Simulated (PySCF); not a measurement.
**AlI: single-point calculation**

System: AlI (iodoaluminum).
Method: PBE0/def2-TZVPPD, RKS, core potentials def2-svp (PySCF 2.14.0).

A bond length was changed on purpose from its optimised value. The run did not end well.

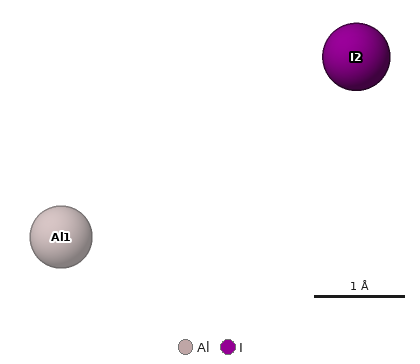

**Figure 1.** The structure as given in the input (ball-and-stick view, seen at an oblique angle; atoms are numbered from 1 in the order of the input). Sticks are drawn by distance; a stretched bond gets none, so the picture shows separate pieces.

The input (calc.py):
```python
from pyscf import gto, dft

mol = gto.M(
    atom='''
Al     0.000000     0.000000    -3.044498
I      0.000000     0.000000     2.537102
''',
    charge=0,
    max_memory=1860,
    verbose=3,
    basis='def2-tzvppd',
    ecp={'I': 'def2-svp'},
)

mf = dft.RKS(mol)
mf.xc = 'pbe0'
mf.conv_tol = 1e-10
mf.grids.level = 5
mf.kernel()
if not mf.converged:
    mf = mf.newton().run(mf.mo_coeff, mf.mo_occ)

e_final = mf.e_tot
print(f'total energy: {e_final:.8f} hartree')
```

Run on 1 thread of Arm Neoverse V1, 24 GiB of memory available, shared host.

Run as:
```bash
OMP_NUM_THREADS=1 python calc.py
```

The program's output:
```
SCF not converged.
SCF energy = -533.57387763492
```

Outcome:

```csv
quantity,value
outcome,stopped at the time limit
basis functions,107
wall time,2.5 min
peak memory,0.57 GiB
```

Diagnosis:

The run was cut off by its time limit, so the output is incomplete.
